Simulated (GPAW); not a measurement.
## O K ELNES/XANES of O on a C site in C monolayer from DFT

What would an atomic-resolution core-loss or X-ray measurement see at and around this defect? System: O on a C site in C monolayer.

Program: GPAW 26.7.0. Level of theory: X-ray absorption from dipole matrix elements to empty bands, plane-wave PAW PBE. Results are calculated unless marked as measured.

### Step 1. The structure

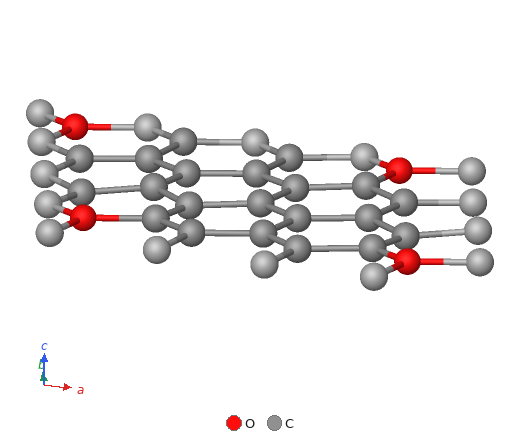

Start, viewed from a free direction; oxygen red, carbon grey. Some periodic images of atoms are drawn too.

The cell holds 18 atoms: 1 O and 17 C. Its edges and angles: a = 7.380 Å, b = 7.380 Å, c = 10.400 Å, α = 90.0°, β = 90.0°, γ = 120.0°. It derives from C. O on a C site, neutral, in a 18-site supercell of C monolayer. Vacuum lies along c.

### Step 2. Relaxation

The cell was built by hand, so its atoms are relaxed first: near-edge features follow bond lengths closely.

Contents of relax.py:

```python
import numpy as np
from ase import Atoms
from ase.parallel import parprint, paropen
from gpaw import GPAW, PW, FermiDirac, Mixer, MixerDif, setup_paths
from ase.optimize import BFGS

atoms = Atoms('OC17',
    cell=[[7.38, 0, 0],
     [-3.69, 6.39126748, 0],
     [0, 0, 10.4]],
    scaled_positions=[[0.9976916, 0.0014556, 0.5026699],
     [0.000257, 0.3282289, 0.4941553],
     [0.3314581, 0.0020276, 0.5019896],
     [0.0035614, 0.6678992, 0.5001086],
     [0.3327847, 0.3341866, 0.4962047],
     [0.6584144, 0.9965119, 0.4994324],
     [0.3333333, 0.6666667, 0.5],
     [0.6666667, 0.3333333, 0.5],
     [0.668542, 0.6693731, 0.4995424],
     [0.223922, 0.1163042, 0.5001746],
     [0.2264948, 0.4533026, 0.5020436],
     [0.5555556, 0.1111111, 0.5],
     [0.2192733, 0.7763829, 0.4989],
     [0.5555556, 0.4444444, 0.5],
     [0.8923786, 0.1141545, 0.500018],
     [0.5508041, 0.7723481, 0.4992933],
     [0.8888889, 0.4444444, 0.5],
     [0.8887837, 0.7800624, 0.5031678]],
    pbc=True)
atoms.calc = GPAW(legacy_gpaw=True, mode=PW(450), xc='PBE', setups={},
    kpts={'size': (3, 3, 1), 'gamma': True}, occupations=FermiDirac(0.08),
    charge=0, mixer=Mixer(0.05, 8, 50), maxiter=150,
    convergence={'density': 0.0001}, txt='relax.txt')
steps = []
opt = BFGS(atoms, logfile='-')
opt.attach(lambda: steps.append([atoms.get_potential_energy(), float(np.linalg.norm(atoms.get_forces(), axis=1).max())]))
done = opt.run(fmax=0.06, steps=35)
out = dict(done=bool(done), steps=steps, frac=atoms.get_scaled_positions().tolist())
import json
with paropen('out.json', 'w') as f:
    json.dump(out, f)
```

Launch:

```console
$ OMP_NUM_THREADS=1 mpirun -n 4 gpaw python relax.py
```

Numbers of over 12 decimals in the logs are rounded to 6 here.

The program printed:

```text
Input parameters:
  convergence: {density: 0.0001}
  kpts: {gamma: True,
         size: (3, 3, 1)}
  maxiter: 150
  mixer: {backend: pulay,
          beta: 0.05,
          method: separate,
          nmaxold: 8,
          weight: 50}
  mode: {ecut: 450.000000,
         name: pw}
  occupations: {fixmagmom: False,
                name: fermi-dirac,
                width: 0.08}
  xc: PBE

Initialize ...

[...]
17 C     0.01058   -0.00685   -0.05451
Step     Time          Energy          fmax
BFGS:    0 22:46:12     -156.813986        4.695899
BFGS:    1 22:46:34     -157.422377        1.300785
BFGS:    2 22:46:53     -157.516314        0.561813
BFGS:    3 22:47:08     -157.538300        0.281532
BFGS:    4 22:47:23     -157.544783        0.155486
BFGS:    5 22:47:34     -157.547174        0.118828
BFGS:    6 22:47:46     -157.548548        0.073592
BFGS:    7 22:47:57     -157.549040        0.055951
[key lines of the parts left out:]
Converged after 8 iterations.
Dipole moment: (6.995574, -4.278974, 0.003889) |e|*Ang
Free energy:   -157.549040
Fermi level: -0.34944
```

Run time: 2.2 min. Hardware: 4 MPI ranks of Arm Neoverse V2, shared host; peak memory 0.29 GiB; 8.7 min of CPU time.

In 7 steps the energy fell by 735 meV (energies extrapolated to zero smearing) and the largest force to 0.056 eV/Å. Atom 18 (C; the text counts from 1, the script from 0) is among those that moved most, by 0.08 Å.

### Step 3. Ground state of the crystal

The ground state comes first: it tells whether the system has a gap, which decides how the excited electron is treated.

Contents of scf.py:

```python
import numpy as np
from ase import Atoms
from ase.parallel import parprint, paropen
from gpaw import GPAW, PW, FermiDirac, Mixer, MixerDif, setup_paths
from gpaw.test import gen
setup_paths.insert(0, '.')
gen('O', name='nch1s', xcname='PBE', corehole=(1, 0, 0), write_xml=True)
from gpaw.mpi import world
world.barrier()

atoms = Atoms('OC17',
    cell=[[7.38, 0, 0],
     [-3.69, 6.39126748, 0],
     [0, 0, 10.4]],
    scaled_positions=[[0.9997038, 0.0007203, 0.5027456],
     [0.0008288, 0.3342983, 0.498743],
     [0.3322248, 0.9995749, 0.500173],
     [0.0007651, 0.6681641, 0.5002048],
     [0.3321576, 0.3342893, 0.49931],
     [0.666102, 0.9995699, 0.4996267],
     [0.3330113, 0.6673571, 0.4996069],
     [0.6663333, 0.3340491, 0.4994614],
     [0.666046, 0.6681493, 0.5002116],
     [0.2321686, 0.1168971, 0.4998373],
     [0.2225279, 0.4463493, 0.4988486],
     [0.5556797, 0.112647, 0.4998064],
     [0.2225192, 0.7778355, 0.5003626],
     [0.5556017, 0.4447163, 0.4994792],
     [0.8834875, 0.1168368, 0.4988491],
     [0.5540187, 0.7778499, 0.5000115],
     [0.8877367, 0.4446883, 0.4990289],
     [0.8834404, 0.7682506, 0.5010551]],
    pbc=True)
atoms.calc = calc = GPAW(legacy_gpaw=True, mode=PW(450), xc='PBE', setups={0: 'nch1s'},
    kpts={'size': (4, 4, 1), 'gamma': True}, occupations=FermiDirac(0.05),
    charge=0, mixer=Mixer(0.05, 8, 50), maxiter=150,
    convergence={'density': 0.0001}, txt='scf.txt')
energy = atoms.get_potential_energy() + calc.get_reference_energy()
ef = calc.get_fermi_level()
out = dict(energy=energy, fermi=ef, forces=atoms.get_forces().tolist())
parprint(f'all-electron energy {energy:.4f} eV, Fermi level {ef:.4f} eV')
ev = np.array([[calc.get_eigenvalues(k, s) for k in range(len(calc.get_ibz_k_points()))] for s in range(calc.get_number_of_spins())])
out['homo'], out['lumo'], out['counts'] = ev[ev < ef].max(), ev[ev > ef].min(), sorted(set((ev < ef).sum((0, 2)).tolist()))
out['filled'] = (ev[:, 0] < ef).sum(1).tolist()
import json
with paropen('out.json', 'w') as f:
    json.dump(out, f)
```

Launch:

```console
$ OMP_NUM_THREADS=1 mpirun -n 4 gpaw python scf.py
```

The program printed:

```text
Input parameters:
  convergence: {density: 0.0001}
  kpts: {gamma: True,
         size: (4, 4, 1)}
  maxiter: 150
  mixer: {backend: pulay,
          beta: 0.05,
          method: separate,
          nmaxold: 8,
          weight: 50}
  mode: {ecut: 450.000000,
         name: pw}
  occupations: {fixmagmom: False,
                name: fermi-dirac,
                width: 0.05}
  setups: {0: nch1s}
  xc: PBE

Initialize ...

[... PAW data sets ...]

Reference energy: -19510.530378  # eV

Spin-paired calculation

[... convergence settings ...]
Symmetries present (total): 1
  [... symmetry matrices ...]

16 k-points: 4 x 4 x 1 Monkhorst-Pack grid + [1/8,1/8,0.000000]
10 k-points in the irreducible part of the Brillouin zone
       k-points in crystal coordinates                weights
   0:     0.00000000    0.00000000    0.00000000          1/16
   1:     0.00000000    0.25000000    0.00000000          2/16
   2:     0.00000000    0.50000000    0.00000000          1/16
   3:     0.25000000   -0.25000000    0.00000000          2/16
   4:     0.25000000    0.00000000    0.00000000          2/16
   5:     0.25000000    0.25000000    0.00000000          2/16
   6:     0.25000000    0.50000000    0.00000000          2/16
   7:     0.50000000    0.00000000    0.00000000          1/16
   8:     0.50000000    0.25000000    0.00000000          2/16
   9:     0.50000000    0.50000000    0.00000000          1/16

Wave functions: Plane wave expansion
  Cutoff energy: 450.000 eV
  Number of coefficients (min, max): 10606, 10685
  Pulay-stress correction: 0.000000 eV/Ang^3 (de/decut=0.000000)
  Using FFTW library
  Wavefunction extrapolation:
    Improved wavefunction reuse through dual PAW basis

Occupation numbers: Fermi-Dirac:
  width: 0.0500  # eV

Eigensolver
   Davidson(niter=2)

Densities:
  Coarse grid: 40*40*54 grid
  Fine grid: 80*80*108 grid
  Total Charge: 0.000000

Density mixing:
  Method: separate
  Backend: pulay
  Linear mixing parameter: 0.05
  old densities: 8
  Width of damping distribution: 1.1
  Damping of long wavelength oscillations: 50

[... Hamiltonian set-up ...]
Number of atoms: 18
Number of atomic orbitals: 72
Number of bands in calculation: 49
Number of valence electrons: 74
Bands to converge: occupied

... initialized

Initializing position-dependent things.

Density initialized from atomic densities
Creating initial wave functions:
  49 bands from LCAO basis set

             CC    CC
          C     C     C  C
           C   C C   C C   C
                 C     C     C O

Atomic positions and initial magnetic moments

Positions:
   0 O      7.375156    0.004604    5.228554    ( 0.0000,  0.0000,  0.0000)
   1 C     -1.227444    2.136590    5.186927    ( 0.0000,  0.0000,  0.0000)
   2 C     -1.236612    6.388551    5.201799    ( 0.0000,  0.0000,  0.0000)
   3 C     -2.459879    4.270415    5.202130    ( 0.0000,  0.0000,  0.0000)
   4 C      1.217796    2.136532    5.192824    ( 0.0000,  0.0000,  0.0000)
   5 C      1.227420    6.388519    5.196118    ( 0.0000,  0.0000,  0.0000)
   6 C     -0.004924    4.265258    5.195912    ( 0.0000,  0.0000,  0.0000)
[...]
15 C      1.218392    4.971447    5.200120    ( 0.0000,  0.0000,  0.0000)
  16 C      4.910597    2.842122    5.189901    ( 0.0000,  0.0000,  0.0000)
  17 C      3.684945    4.910095    5.210973    ( 0.0000,  0.0000,  0.0000)

Unit cell:
           periodic     x           y           z      points  spacing
  1. axis:    yes    7.380000    0.000000    0.000000    40     0.1598
  2. axis:    yes   -3.690000    6.391267    0.000000    40     0.1598
  3. axis:    yes    0.000000    0.000000   10.400000    54     0.1926

  Lengths:   7.380000   7.380000  10.400000
  Angles:   90.000000  90.000000 120.000000

Effective grid spacing dv^(1/3) = 0.1784

iter:   1  -166.644985
iter:   2  -165.778747   -0.60  -0.83
iter:   3  -160.356135   -1.16  -0.83
iter:   4  -158.848486   -1.76  -0.98
iter:   5  -158.044932   -1.05  -1.10
iter:   6  -158.130561   -2.11  -1.49
iter:   7  -157.551878   -2.07  -1.45
iter:   8  -157.595488   -3.30  -2.08
iter:   9  -157.527831   -3.00  -1.88
iter:  10  -157.520529   -3.53  -2.36
iter:  11  -157.520565c  -4.65  -2.96
iter:  12  -157.520475c  -4.66  -3.02
iter:  13  -157.520508c  -5.82  -3.31
iter:  14  -157.520349c  -5.26  -3.28
iter:  15  -157.520345c  -6.41  -3.78
iter:  16  -157.520345c  -6.58  -3.94
iter:  17  -157.520340c  -7.00  -4.06c
iter:  18  -157.520341c  -7.90c -4.43c

Converged after 18 iterations.

Dipole moment: (6.990356, -4.276003, 0.003885) |e|*Ang

Energy contributions relative to reference atoms: (reference = -19510.530378)

Kinetic:       +146.285399
Potential:     -145.424260
External:        +0.000000
XC:            -158.421781
Entropy (-ST):   -0.021432
Local:           +0.051017
SIC:             +0.000000
--------------------------
Free energy:   -157.531057
Extrapolated:  -157.520341

Showing only first 2 kpts
 Kpt  Band  Eigenvalues  Occupancy
  0    35     -0.95977    1.99997
  0    36     -0.94859    1.99997
  0    37     -0.94793    1.99997
  0    38      1.28110    0.00000

  1    35     -2.32814    2.00000
  1    36     -0.59128    1.96100
  1    37      0.37542    0.00000
  1    38      1.40682    0.00000

Fermi level: -0.39541

No gap
No difference between direct/indirect transitions

Forces in eV/Ang:
  0 O     0.00221   -0.00880    0.00294
  1 C    -0.02465   -0.02340   -0.00170
  2 C    -0.00475    0.01185   -0.00177
  3 C    -0.00985   -0.00168   -0.01471
  4 C     0.02113   -0.01178   -0.00649
  5 C    -0.00433    0.01832    0.00049
  6 C     0.00710   -0.00240    0.01496
[...]
15 C    -0.00912   -0.00639    0.00601
 16 C    -0.00607    0.00512    0.02426
 17 C     0.01044   -0.01223   -0.05979
Scalar-relativistic atomic PBE calculation for O (Oxygen, Z=8)
Core hole in 1s state (1s occupation: 2.0)
300 radial gridpoints.
|------------------------------------------------|
|------------------------------------------------|
[... the atom generator's iteration count ...]

Energy contributions:
-------------------------
Kinetic:      +74.889487
XC:            -8.275248
Potential:   -141.614183
-------------------------
Total:        -74.999944

state      eigenvalue         ekin         rmax
-----------------------------------------------
1s^2.0 :   -18.913699    29.145489        0.129
2s^2.0 :    -0.880545     3.220963        0.871
2p^4.0 :    -0.331818     2.539146        0.819
-----------------------------------------------
(units: Bohr and Hartree)

Generating PAW setup
Kinetic energy of the core from tauc = 58.337696
Cutoffs:
rc(s)=1.300
rc(p)=1.130
rc(d)=1.170
rc(vbar)=1.300
rc(comp)=1.260
rc(nct)=1.300

Kinetic energy of the core states: 58.290978
Charge: 0.0
Core electrons: 2.0
Valence electrons: 6.0
Pseudo-core charge: 0.000736
Shape function alpha=6.299
Pseudo-electron charge 5.680117
state    eigenvalue         norm
--------------------------------
2s(2) :    -0.880545     1.081993
*s    :     0.119455
2p(4) :    -0.331818     0.878848
*p    :     0.668182
*d    :     0.000000
--------------------------------

Diagonalizing with gridspacing h=0.050

state   all-electron     PAW
-------------------------------
2s:      -0.880545    -0.881653
2p:      -0.331818    -0.335594
*d:                    0.049820
*f:                    0.077145
-------------------------------
all-electron energy -19668.0507 eV, Fermi level -0.3954 eV
```

Wall time 41 s (4 MPI ranks); peak memory 0.3 GiB; 2.8 min of CPU time.

The mesh shows no gap, so the system is treated as a metal and the core electron is put at the Fermi level (neutral cell).

### Step 4. Reference energy of the cell

The photon energy needs a difference of total energies, so the cell and mesh of the coming hole run are first run without a hole.

Edit scf.py of step 3 so:

```diff
@@ -34,3 +34,3 @@
 atoms.calc = calc = GPAW(legacy_gpaw=True, mode=PW(450), xc='PBE', setups={0: 'nch1s'},
-    kpts={'size': (4, 4, 1), 'gamma': True}, occupations=FermiDirac(0.05),
+    kpts={'size': (4, 4, 1), 'gamma': True}, occupations=FermiDirac(0.1),
     charge=0, mixer=Mixer(0.05, 8, 50), maxiter=150,
```

The program printed:

```text
Input parameters:
  convergence: {density: 0.0001}
  kpts: {gamma: True,
         size: (4, 4, 1)}
  maxiter: 150
  mixer: {backend: pulay,
          beta: 0.05,
          method: separate,
          nmaxold: 8,
          weight: 50}
  mode: {ecut: 450.000000,
         name: pw}
  occupations: {fixmagmom: False,
                name: fermi-dirac,
                width: 0.1}
  setups: {0: nch1s}
  xc: PBE

[...]
2s(2) :    -0.880545     1.081993
*s    :     0.119455
2p(4) :    -0.331818     0.878848
*p    :     0.668182
*d    :     0.000000
--------------------------------

Diagonalizing with gridspacing h=0.050

state   all-electron     PAW
-------------------------------
2s:      -0.880545    -0.881653
2p:      -0.331818    -0.335594
*d:                    0.049820
*f:                    0.077145
-------------------------------
all-electron energy -19668.0605 eV, Fermi level -0.2700 eV
[key lines of the parts left out:]
Converged after 18 iterations.
Dipole moment: (6.991286, -4.276545, 0.003888) |e|*Ang
Free energy:   -157.553323
Fermi level: -0.26996
```

Wall time 42 s (4 MPI ranks); peak memory 0.3 GiB; 2.8 min of CPU time.

Reference energy: -19668.060 eV with the cores included.

(Part 1 of 3 ends here.)

[Banner, clock and machine lines of the logs are left out without a mark of their own.]

[Logs are printed without paths, hosts, clocks, repeated set-up lines and the standing remarks that a program may print on its own settings, such as how far it seeks lower states.]

[Hosts, paths, dates, database ids (printed as entryN), source tags and the programs' standing remarks are cut or masked in the printed files.]

[Lists of maxima count a maximum above −3 eV only where it reaches 4 % of the highest in the window and stands out from its surroundings by 2 % of it (1.5 % where it reaches 55 %); shoulders and weaker maxima are passed over, and of the rest the first, up to two pre-edge ones and the few strongest are named.]
